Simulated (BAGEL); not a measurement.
# CH4P2 (SMILES C=PP): HF/3-21G (density fitting with qzvpp-jkfit)

Aim: the energy change on altering one bond length of CH4P2 at HF/3-21G (density fitting with qzvpp-jkfit), from 2 runs. 

The results are computed with BAGEL 1.2.2.

**1. The system as given**

CH4P2 has 7 atoms, charge 0, and is taken as a singlet. SMILES: `C=PP`. The shape is that of a GFN2-xTB optimisation. This is one conformer, not always the lowest.

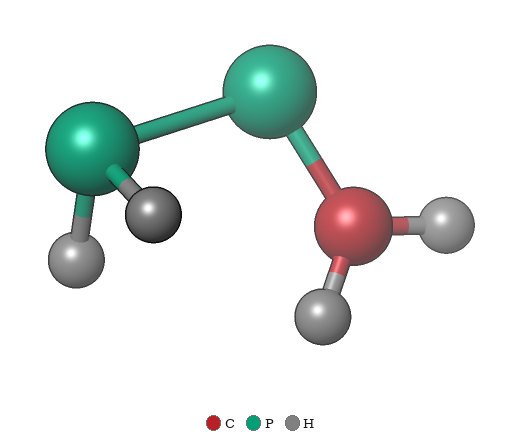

Viewed from a chosen angle; carbon red, phosphorus teal, hydrogen grey.

**2. A single-point energy at HF/3-21G (density fitting with qzvpp-jkfit)**

The input, calc.json:

```json
{ "bagel" : [

{
  "title" : "molecule",
  "basis" : "3-21g",
  "df_basis" : "qzvpp-jkfit",
  "angstrom" : "true",
  "geometry" : [
    { "atom" : "C", "xyz" : [   -1.001430,   -0.028190,   -0.756300 ] },
    { "atom" : "P", "xyz" : [   -0.548030,   -1.204790,    0.334900 ] },
    { "atom" : "P", "xyz" : [    1.296360,   -0.384260,    1.230910 ] },
    { "atom" : "H", "xyz" : [   -1.891650,   -0.178130,   -1.344390 ] },
    { "atom" : "H", "xyz" : [   -0.473090,    0.895960,   -0.934670 ] },
    { "atom" : "H", "xyz" : [    0.765060,    0.884710,    1.452450 ] },
    { "atom" : "H", "xyz" : [    1.852780,    0.014700,    0.017100 ] }
  ]
},
{
  "title" : "hf"
},
{
  "title" : "print",
  "file" : "orbitals.molden",
  "orbitals" : "true"
}

]}
```

Command:

```console
$ BAGEL_NUM_THREADS=1 BAGEL calc.json > calc.out
```

Log:

```text
* using 1 threads per process

  ===============================================================
  ===============================================================

  *** Geometry ***

  { "atom" : "C", "xyz" : [     -1.892428,     -0.053271,     -1.429200 ] },
  { "atom" : "P", "xyz" : [     -1.035627,     -2.276723,      0.632869 ] },
  { "atom" : "P", "xyz" : [      2.449765,     -0.726146,      2.326083 ] },
  { "atom" : "H", "xyz" : [     -3.574700,     -0.336617,     -2.540529 ] },
  { "atom" : "H", "xyz" : [     -0.894011,      1.693119,     -1.766270 ] },
  { "atom" : "H", "xyz" : [      1.445754,      1.671860,      2.744733 ] },
  { "atom" : "H", "xyz" : [      3.501247,      0.027779,      0.032314 ] },

  Number of auxiliary basis functions:      403

  Since a DF basis is specified, we compute 2- and 3-index integrals:
    o Being stored without compression. Storage requirement is 0.006 GB

  Number of basis functions:       43
  Number of electrons      :       40

    * METHOD: MOLECULE                             0.11

  *** RHF ***

  === Nuclear Repulsion ===
   135.6145077021

      * DIIS with orbital gradients will be used.

  === RHF iteration (3-21g) ===
      0       -717.86013915          0.01319175           0.02
      1       -717.89540860          0.00579403           0.02
      2       -717.90111301          0.00196414           0.02
      3       -717.90219997          0.00040514           0.02
      4       -717.90228277          0.00013588           0.02
      5       -717.90229662          0.00004596           0.02
      6       -717.90229835          0.00001396           0.02
      7       -717.90229855          0.00000233           0.02
      8       -717.90229855          0.00000068           0.02
      9       -717.90229855          0.00000029           0.02
     10       -717.90229855          0.00000010           0.02
     11       -717.90229855          0.00000003           0.02
     12       -717.90229855          0.00000001           0.02
     13       -717.90229855          0.00000000           0.02
    * SCF iteration converged.

    * Permanent dipole moment:
           (    0.214285,    -0.782925,     0.649299) a.u.

    * METHOD: HF                                   0.30

    * METHOD: PRINT                                0.00

  ===============================================================
```

Run time: 0.58 s. Hardware: 1 thread of Intel Xeon at 2.60GHz (Ice Lake), shared host; peak memory 0.082 GiB.

**3. The distorted shape, same level**

The input, calc.json:

```json
{ "bagel": [

{
  "title": "molecule",
  "basis": "3-21g",
  "df_basis": "qzvpp-jkfit",
  "angstrom": true,
  "geometry": [
    { "atom": "C", "xyz": [      -1.080700,      -0.166846,      -0.729538 ] },
    { "atom": "P", "xyz": [      -0.627300,      -1.343446,       0.361662 ] },
    { "atom": "P", "xyz": [       1.217090,      -0.522916,       1.257672 ] },
    { "atom": "H", "xyz": [      -1.970920,      -0.316786,      -1.317628 ] },
    { "atom": "H", "xyz": [      -0.473090,       0.895960,      -0.934670 ] },
    { "atom": "H", "xyz": [       0.685790,       0.746054,       1.479212 ] },
    { "atom": "H", "xyz": [       1.773510,      -0.123956,       0.043862 ] }
  ]
},

{
  "title": "hf"
},

{
  "title": "print",
  "file": "orbitals.molden",
  "orbitals": true
}

]}
```

Command:

```console
$ BAGEL_NUM_THREADS=1 BAGEL calc.json > calc.out
```

Log:

```text
* using 1 threads per process

  ===============================================================
  ===============================================================

  *** Geometry ***

  { "atom" : "C", "xyz" : [     -2.042227,     -0.315293,     -1.378627 ] },
  { "atom" : "P", "xyz" : [     -1.185425,     -2.538745,      0.683442 ] },
  { "atom" : "P", "xyz" : [      2.299967,     -0.988168,      2.376656 ] },
  { "atom" : "H", "xyz" : [     -3.724499,     -0.598639,     -2.489956 ] },
  { "atom" : "H", "xyz" : [     -0.894011,      1.693119,     -1.766270 ] },
  { "atom" : "H", "xyz" : [      1.295955,      1.409838,      2.795306 ] },
  { "atom" : "H", "xyz" : [      3.351448,     -0.234243,      0.082887 ] },

  Number of auxiliary basis functions:      403

  Since a DF basis is specified, we compute 2- and 3-index integrals:
    o Being stored without compression. Storage requirement is 0.006 GB

  Number of basis functions:       43
  Number of electrons      :       40

    * METHOD: MOLECULE                             0.11

  *** RHF ***

  === Nuclear Repulsion ===
   135.0122681744

      * DIIS with orbital gradients will be used.

  === RHF iteration (3-21g) ===
      0       -717.85065265          0.01206182           0.02
      1       -717.88309194          0.00458953           0.02
      2       -717.88687633          0.00201416           0.02
      3       -717.88785015          0.00035783           0.02
      4       -717.88791189          0.00011174           0.02
      5       -717.88792079          0.00004273           0.02
      6       -717.88792221          0.00001403           0.02
      7       -717.88792239          0.00000246           0.02
      8       -717.88792240          0.00000080           0.02
      9       -717.88792240          0.00000033           0.02
     10       -717.88792240          0.00000012           0.02
     11       -717.88792240          0.00000003           0.02
     12       -717.88792240          0.00000001           0.02
     13       -717.88792240          0.00000001           0.02
    * SCF iteration converged.

    * Permanent dipole moment:
           (    0.209951,    -0.765925,     0.635228) a.u.

    * METHOD: HF                                   0.31

    * METHOD: PRINT                                0.00

  ===============================================================
```

Run time: 0.58 s. Hardware: 1 thread of Intel Xeon at 2.60GHz (Ice Lake), shared host; peak memory 0.082 GiB.

**4. Outcome**

Level: HF/3-21G (density fitting with qzvpp-jkfit).

```
                                                         quantity          value
                                        first shape: total energy  -717.90230 Eh
                                       first shape: dipole moment         2.64 D
                                         first shape: HOMO energy       -9.89 eV
                                         first shape: LUMO energy        1.43 eV
                                       first shape: HOMO–LUMO gap       11.32 eV
                                    distorted shape: total energy  -717.88792 Eh
                                   distorted shape: dipole moment         2.58 D
                                     distorted shape: HOMO energy       -9.85 eV
                                     distorted shape: LUMO energy        1.43 eV
                                   distorted shape: HOMO–LUMO gap       11.28 eV
energy change with the C1–H5 bond stretched from 1.079 to 1.241 Å       0.391 eV
```

In words: With the C1–H5 bond stretched from 1.079 to 1.241 Å the energy rises by 0.39 eV (9.0 kcal/mol). The first shape isn't relaxed at this level, so the change isn't measured from a minimum.
